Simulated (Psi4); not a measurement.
**WSOF2 (SMILES [O]=[W]([F])([F])=[S]): a chain of runs**

Aim: a series of 10 runs (PBE-D4/def2-SVP, PBE0-D4/def2-TZVP, PBE-D4/def2-TZVPP, r2SCAN-D4/def2-TZVPP, B3LYP-D4/def2-TZVPP, PBE0-D4/def2-TZVPP, wB97M-V/def2-TZVPP, CCSD(T)/def2-TZVPP, and more) of WSOF2. 

The results are computed with Psi4 1.11.

## (1) Starting point

The species is WSOF2 (5 atoms), meant as a singlet with charge 0. SMILES: `[O]=[W]([F])([F])=[S]`. Geometry: a GFN2-xTB, rattled relaxation, a rough one for these elements and not checked as a minimum. The run starts from this shape.

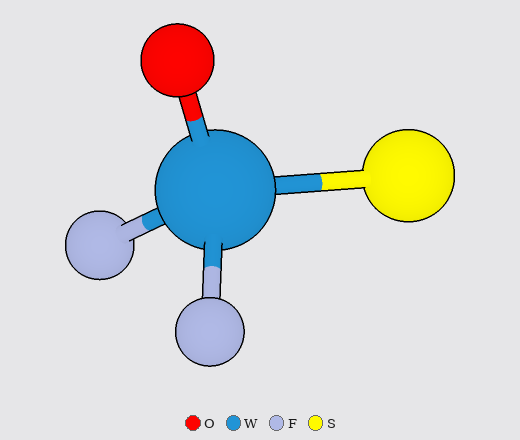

Viewed from a chosen angle; oxygen red, tungsten blue, fluorine light blue, sulfur yellow.

## (2) A geometry optimisation at PBE-D4/def2-SVP (density fitting, core potential) (run 1)

job.inp

```
memory 4400 mb

molecule system {
  0 1
  O     -0.727273    -0.456830     1.572310
  W     -0.055152    -0.044590     0.078529
  F      1.690193    -0.570164     0.010024
  F     -0.573902    -1.003515    -1.345483
  S     -0.175470     2.158231    -0.348525
  symmetry c1
}

set {
  basis def2-SVP
  reference rks
  scf_type df
  geom_maxiter 60
  max_force_g_convergence 0.0005
}

e_tot, wfn = optimize('pbe-d4', return_wfn=True)
print_variables()
```

Run with:

```bash
$ psi4 job.inp job.out -n 2
```

job.out:

```text
Psi4 1.11 release

gradient() will perform analytic gradient computation.

   => Loading Basis Set <=

    Name: DEF2-SVP
    Role: ORBITAL
    Keyword: BASIS

    !!!  WARNING: ECP capability is in beta. Please check occupations closely.  !!!

   => PBE-D4(BJ,EEQ)ATM: Empirical Dispersion <=

        a1 =       0.385750
        a2 =       4.806885
       alp =      16.000000
        s6 =       1.000000
        s8 =       0.959481
        s9 =       1.000000
        ga =       3.000000
        gc =       2.000000
        wf =       6.000000

         ---------------------------------------------------------
                                   SCF
                              RKS Reference
                        2 Threads,   4196 MiB Core
         ---------------------------------------------------------

  ==> Geometry <==

    Molecular point group: c1
    Full point group: C1

    Geometry (in Angstrom), charge = 0, multiplicity = 1:

       Center              X                  Y                   Z               Mass
    ------------   -----------------  -----------------  -----------------  -----------------
         O           -0.704375678666    -0.544251678710     1.560899758166    15.994914619570
         W           -0.032254678666    -0.132011678710     0.067118758166   183.950930920000
         F            1.713090321334    -0.657585678710    -0.001386241834    18.998403162730
         F           -0.551004678666    -1.090936678710    -1.356893241834    18.998403162730
         S           -0.152572678666     2.070809321290    -0.359935241834    31.972071174400

  Running in c1 symmetry.

  Rotational constants: A =      0.11501  B =      0.06845  C =      0.06546 [cm^-1]
  Rotational constants: A =   3447.99293  B =   2052.11628  C =   1962.39887 [MHz]
  Nuclear repulsion =  269.965849269550176

  Charge       = 0
  Multiplicity = 1
  Electrons    = 56
  Nalpha       = 28
  Nbeta        = 28

  ==> Algorithm <==

  SCF Algorithm Type is DF.
  DIIS enabled.
  MOM disabled.
  Fractional occupation disabled.
  Guess Type is SAD.
  Energy threshold   = 1.00e-08
  Density threshold  = 1.00e-08
  Integral threshold = 1.00e-12

  ==> Primary Basis <==

  Basis Set: DEF2-SVP
    Blend: DEF2-SVP
    Number of shells: 38
    Number of basis functions: 92
    Number of Cartesian functions: 101
    Spherical Harmonics?: true
    Max angular momentum: 3

  Core potential: DEF2-SVP
    Number of shells: 4
    Number of ECP primitives: 10
    Number of ECP core electrons: 60
    Max angular momentum: 3

  ==> DFT Potential <==

   => LibXC <=

    Version 7.1.2

   => Composite Functional: PBE-D4BJEEQATM <=

    PBE GGA Exchange-Correlation Functional

    Deriv               =              1
    GGA                 =           TRUE
    Meta                =          FALSE

    Exchange Hybrid     =          FALSE
    MP2 Hybrid          =          FALSE

   => Exchange Functionals <=

    1.0000     XC_GGA_X_PBE

   => Correlation Functionals <=

    1.0000     XC_GGA_C_PBE

   => LibXC Density Thresholds  <==

    XC_GGA_C_PBE:  1.00E-12
    XC_GGA_X_PBE:  1.00E-15

   => Molecular Quadrature <=

    Radial Scheme          =       TREUTLER
    Pruning Scheme         =           NONE
    Nuclear Scheme         =       TREUTLER

    Blocking Scheme        =         OCTREE
    BS radius alpha        =              1
    Pruning alpha          =              1
    Radial Points          =             75
    Spherical Points       =            302
    Total Points           =         109173
    Total Blocks           =            898
    Max Points             =            256
    Max Functions          =             89
    Weights Tolerance      =       1.00E-15

   => Loading Basis Set <=

    Name: (DEF2-SVP AUX)
    Role: JKFIT
    Keyword: DF_BASIS_SCF

  ==> Integral Setup <==

  DFHelper Memory: AOs need 0.041 GiB; user supplied 2.861 GiB.
  SCF_SUBTYPE=INCORE selected. In-core MEM_DF algorithm will be used.
  Using in-core AOs.

  ==> MemDFJK: Density-Fitted J/K Matrices <==

    J tasked:                   Yes
    K tasked:                    No
    wK tasked:                   No
    Memory [MiB]:              2930
    Algorithm:                 Core
    Schwarz Cutoff:           1E-12
    Mask sparsity (%):       4.0643
    Fitting Condition:        1E-10

   => Auxiliary Basis Set <=

  Basis Set: (DEF2-SVP AUX)
    Blend: DEF2-UNIVERSAL-JKFIT
    Number of shells: 158
    Number of basis functions: 586
    Number of Cartesian functions: 775
    Spherical Harmonics?: true
    Max angular momentum: 6

  Cached 100.0% of DFT collocation blocks in 0.212 [GiB].

  Minimum eigenvalue in the overlap matrix is 1.0334710937E-02.
  Reciprocal condition number of the overlap matrix is 2.5581690679E-03.
    Using symmetric orthogonalization.

  ==> Pre-Iterations <==

  SCF Guess: Superposition of Atomic Densities via on-the-fly atomic UHF (no occupation information).

   -------------------------
    Irrep   Nso     Nmo
   -------------------------
     A         92      92
   -------------------------
    Total      92      92
   -------------------------

  ==> Iterations <==

                           Total Energy        Delta E     RMS |[F,P]|

[... 1 line left out ...]
   @DF-RKS iter   1:  -738.82134781238256    9.47863e-03   1.47822e-02 DIIS/ADIIS
[... 4 lines left out ...]
   @DF-RKS iter   6:  -739.64068198471341    2.32504e-02   3.02425e-03 DIIS/ADIIS
[... 4 lines left out ...]
   @DF-RKS iter  11:  -739.68289216019662   -1.31166e-05   8.97153e-06 DIIS
[... 4 lines left out ...]
   @DF-RKS iter  16:  -739.68289250391558   -9.09495e-13   2.42761e-09 DIIS
[... 39 lines left out ...]
    One-Electron Energy =               -1581.8226388142779797
[... 4 lines left out ...]
    Total Energy =                       -739.6828925039155820
[... 144 lines left out ...]
	                                 ==> Convergence Check <==
[... 97 lines left out ...]
    !!!  WARNING: ECP capability is in beta. Please check occupations closely.  !!!
[... 55 lines left out ...]
   @DF-RKS iter   3:  -739.69470113935370   -3.25307e-01   6.19462e-04 DIIS/ADIIS
[... 4 lines left out ...]
   @DF-RKS iter   8:  -739.69629593942057   -2.77433e-06   1.88485e-05 DIIS
[... 4 lines left out ...]
   @DF-RKS iter  13:  -739.69629767551282   -3.41061e-12   3.66381e-09 DIIS
[... 18 lines left out ...]
    One-Electron Energy =               -1578.4575479449263185
[... 4 lines left out ...]
    Total Energy =                       -739.6962976755128238
[... 107 lines left out ...]
	                                 ==> Convergence Check <==
[... 109 lines left out ...]
                           Total Energy        Delta E     RMS |[F,P]|
[... 5 lines left out ...]
   @DF-RKS iter   4:  -739.69973407773296   -8.06894e-06   9.15221e-05 DIIS
[... 4 lines left out ...]
   @DF-RKS iter   9:  -739.69977055637969   -3.10251e-10   2.01603e-07 DIIS
[... 15 lines left out ...]
  @DF-RKS Final Energy:  -739.69977055651384
[... 7 lines left out ...]
    Empirical Dispersion Energy =          -0.0051890374165097
[... 18 lines left out ...]
 Dipole Z            :          6.2566649           -6.4986673           -0.2420023
[... 99 lines left out ...]
	  Convergence Criteria              o    5.00e-04 *             o             o             o
[... 110 lines left out ...]
   @DF-RKS iter   2:  -739.69271556529702    8.82457e-03   1.64793e-03 DIIS/ADIIS
[... 4 lines left out ...]
   @DF-RKS iter   7:  -739.70209377408503   -1.09803e-06   1.40803e-06 DIIS
[... 4 lines left out ...]
  Energy and wave function converged.
[... 18 lines left out ...]
    Two-Electron Energy =                 634.1383049966411818
[... 18 lines left out ...]
 Dipole X            :          2.1203038           -1.8762065            0.2440973
[... 94 lines left out ...]
	Measures of convergence in internal coordinates in au.
[... 109 lines left out ...]
   @DF-RKS iter   0:  -739.70668599385306   -7.39707e+02   1.45316e-03
[... 4 lines left out ...]
   @DF-RKS iter   5:  -739.70234297789830   -3.13170e-06   4.73466e-06 DIIS
[... 4 lines left out ...]
   @DF-RKS iter  10:  -739.70234308058650   -1.61435e-11   8.03016e-09 DIIS
[... 18 lines left out ...]
    One-Electron Energy =               -1581.9454509679237617
[... 4 lines left out ...]
    Total Energy =                       -739.7023430805865019
[... 107 lines left out ...]
	                                 ==> Convergence Check <==
[... 109 lines left out ...]
                           Total Energy        Delta E     RMS |[F,P]|
[... 5 lines left out ...]
   @DF-RKS iter   4:  -739.70243252660566   -3.88777e-06   1.80297e-05 DIIS
[... 4 lines left out ...]
   @DF-RKS iter   9:  -739.70243357142465   -4.19504e-11   3.27783e-08 DIIS
[... 18 lines left out ...]
    Nuclear Repulsion Energy =            269.5521167196625356
[... 4 lines left out ...]
    VV10 Nonlocal Energy =                  0.0000000000000000
[... 60 lines left out ...]
    Weights Tolerance      =       1.00E-15
[... 126 lines left out ...]
    Weights Tolerance      =       1.00E-15
[... 35 lines left out ...]
   @DF-RKS iter   3:  -739.70244370166142   -9.51030e-05   2.45224e-05 DIIS
[... 4 lines left out ...]
   @DF-RKS iter   8:  -739.70244608163512    2.04636e-12   1.00417e-07 DIIS
[... 36 lines left out ...]
  @DF-RKS Final Energy:  -739.70244608167002
[... 7 lines left out ...]
    Empirical Dispersion Energy =          -0.0052132381162753
[... 18 lines left out ...]
 Dipole Z            :          3.5422383           -3.8913128           -0.3490745
[... 33 lines left out ...]
    Blocking Scheme        =         OCTREE
    BS radius alpha        =              1
    Pruning alpha          =              1
    Radial Points          =             75
    Spherical Points       =            302
    Total Points           =         109220
    Total Blocks           =            893
    Max Points             =            256
    Max Functions          =             89
    Weights Tolerance      =       1.00E-15

  -Total Gradient:
     Atom            X                  Y                   Z
    ------   -----------------  -----------------  -----------------
       1       -0.000319950894     0.000059854029     0.000299943999
       2        0.000017980284    -0.000215936150     0.000144818823
       3       -0.000039707223     0.000018165156    -0.000011262262
       4        0.000045483348     0.000174167731     0.000188192425
       5        0.000052943616    -0.000248350649    -0.000158630102

	total time  =          1 seconds =       0.02 minutes

    			-----------------------------------------

    			 OPTKING 3.0: for geometry optimizations

    			        with contributions from

    			-----------------------------------------

	                            ===> Fragment 1 <==

	 Z (Atomic Numbers)          Masses                          Geom
	       8.000000            15.994915         -1.46535948 -0.92398423  2.86352286
	      74.000000            183.950931         0.01533353 -0.26670892  0.06346726
	       9.000000            18.998403          3.46038667 -0.95927942  0.41439391
	       9.000000            18.998403         -1.69307520 -1.94087988 -2.53340908
	      16.000000            31.972071         -0.40530414  3.72008426 -0.53855630

	 - Coordinate -           - BOHR/RAD -       - ANG/DEG -
	 R(1,2)           =         3.234930           1.711851
	 R(2,3)           =         3.531458           1.868767
	 R(2,4)           =         3.530620           1.868323
[... 18 lines of this table left out ...]
	 O(5,2,3,4)       =         0.941913          53.967659

	        --- Internal Coordinate Step in ANG or DEG, aJ/ANG or AJ/DEG ---
	-------------------------------------------------------------------------------
	           Coordinate      Previous         Force          Change          New
	           ----------      --------        ------          ------        ------
	               R(1,2)       1.71185       -0.00227       -0.00031       1.71154
	               R(2,3)       1.86877        0.00009        0.00005       1.86882
	               R(2,4)       1.86832        0.00178        0.00045       1.86877
[... 18 lines of this table left out ...]
	           O(5,2,3,4)      53.96766       -0.00001       -0.12512      53.84254
	-------------------------------------------------------------------------------

	                                 ==> Convergence Check <==

	Measures of convergence in internal coordinates in au.

	Criteria marked as inactive (o), active & met (*), and active & unmet ( ).

	----------------------------------------------------------------------------------------------
	   Step    Total Energy     Delta E     Max Force     RMS Force      Max Disp      RMS Disp
	----------------------------------------------------------------------------------------------
	  Convergence Criteria              o    5.00e-04 *             o             o             o
	----------------------------------------------------------------------------------------------
	     7    -739.70244608   -1.25e-05 o    2.75e-04 *    1.16e-04 o    2.27e-03 o    1.33e-03 o  ~
	----------------------------------------------------------------------------------------------

Next Geometry in Ang
	Fragment 1 (Ang)

	    O  -0.7741739312  -0.4888054340   1.5147540166
	    W   0.0078804528  -0.1408965505   0.0326237434
	    F   1.8307059780  -0.5076572081   0.2204614133
	    F  -0.8966657598  -1.0282188861  -1.3409717046
	    S  -0.2143241847   1.9693760053  -0.2842972572

    Final optimized geometry and variables:
    Molecular point group: c1
    Full point group: C1

    Geometry (in Angstrom), charge = 0, multiplicity = 1:

    O           -0.775434840308    -0.488951395087     1.515311041450
    W            0.008114153021    -0.141136283103     0.033585426351
    F            1.831157768126    -0.507628806670     0.219287812866
    F           -0.895936813354    -1.027069400773    -1.340622347999
    S           -0.214477712302     1.968583812280    -0.284991721191

  Variable Map:
  ----------------------------------------------------------------------------
  "CURRENT ENERGY"                                 =>    -739.702446081670
  "CURRENT REFERENCE ENERGY"                       =>    -739.702446081670
  "DD SOLVATION ENERGY"                            =>       0.000000000000
  "DFT FUNCTIONAL TOTAL ENERGY"                    =>    -739.697232843554
  "DFT TOTAL ENERGY"                               =>    -739.702446081670
  "DFT VV10 ENERGY"                                =>       0.000000000000
  "DFT XC ENERGY"                                  =>     -62.334928362750
  "DISPERSION CORRECTION ENERGY"                   =>      -0.005213238116
  "GRID ELECTRONS ALPHA"                           =>      28.000020279621
  "GRID ELECTRONS BETA"                            =>      28.000020279621
  "GRID ELECTRONS TOTAL"                           =>      56.000040559242
  "NUCLEAR REPULSION ENERGY"                       =>     269.654629609874
  "ONE-ELECTRON ENERGY"                            =>   -1581.537508227339
  "OPTIMIZATION ITERATIONS"                        =>       7.000000000000
  "PBE-D4(BJ,EEQ)ATM DISPERSION CORRECTION ENERGY" =>      -0.005213238116
  "PCM POLARIZATION ENERGY"                        =>       0.000000000000
  "PE ENERGY"                                      =>       0.000000000000
  "SCF ITERATION ENERGY"                           =>    -739.702446081670
  "SCF ITERATIONS"                                 =>      10.000000000000
  "SCF TOTAL ENERGY"                               =>    -739.702446081670
  "TWO-ELECTRON ENERGY"                            =>     634.520574136662
  "XC GRID RADIAL POINTS"                          =>      75.000000000000
  "XC GRID SPHERICAL POINTS"                       =>     302.000000000000
  "XC GRID TOTAL POINTS"                           =>  109220.000000000000

  Array Variable Map:
  ----------------------------------------------------------------------------
  "-D GRADIENT"                                    =>      -0.000133849507 ... -0.000072176240 5 by 3
  "CURRENT DIPOLE"                                 =>       0.256631065337 ... -0.349074495779 1 by 3
  "CURRENT GRADIENT"                               =>      -0.000319950894 ... -0.000158630102 5 by 3
  "DFT TOTAL GRADIENT"                             =>      -0.000319950894 ... -0.000158630102 5 by 3
  "DISPERSION CORRECTION GRADIENT"                 =>      -0.000133849507 ... -0.000072176240 5 by 3
  "PBE-D4(BJ,EEQ)ATM DISPERSION CORRECTION GRADIENT" =>      -0.000133849507 ... -0.000072176240 5 by 3
  "SCF DIPOLE"                                     =>       0.256631065337 ... -0.349074495779 1 by 3
  "SCF TOTAL ENERGIES"                             =>    -739.702795169269 ... -739.702446081670 1 by 11
  "SCF TOTAL GRADIENT"                             =>      -0.000319950894 ... -0.000158630102 5 by 3

    Psi4 run time: 0:00:36.61

[set-up sections that repeat, and orbital energies of the middle runs, are left out above]
```

On the terminal:

```text
Optimizer: Optimization complete!
```

Run time: 38 s. Hardware: 2 threads of Intel Xeon Platinum 8259CL at 2.50GHz (Skylake/Cascade Lake), shared host; peak memory 0.62 GiB.

Step by step:

| step | energy from the first frame kept (eV) | largest force (eV/Å) |
| --- | --- | --- |
| 0 | 0.0000 | 3.8866 |
| 1 | -0.3648 | 1.6950 |
| 2 | -0.4593 | 1.0845 |
| 3 | -0.5225 | 0.2258 |
| 4 | -0.5293 | 0.1226 |
| 5 | -0.5317 | 0.1256 |
| 6 | -0.5321 | 0.0228 |

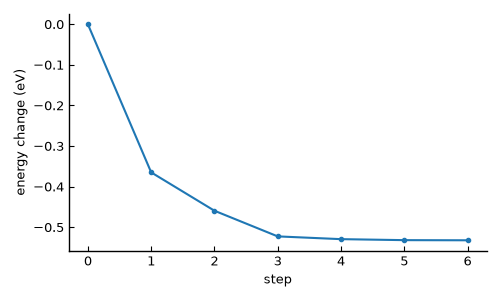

Energy along the run.

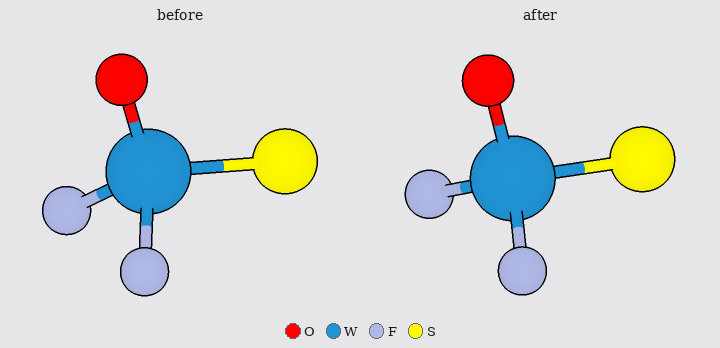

Before and after, at one scale.

After the run. Bond lengths: O1–W2 1.712 Å, W2–F3 1.869 Å, W2–F4 1.868 Å, W2–S5 2.145 Å. Angles: O1–W2–F3 108.7°, O1–W2–F4 108.6°, O1–W2–S5 106.3°, F3–W2–F4 116.9°, F3–W2–S5 108.0°, F4–W2–S5 107.9°.

(Part 1 of 3 ends here.)
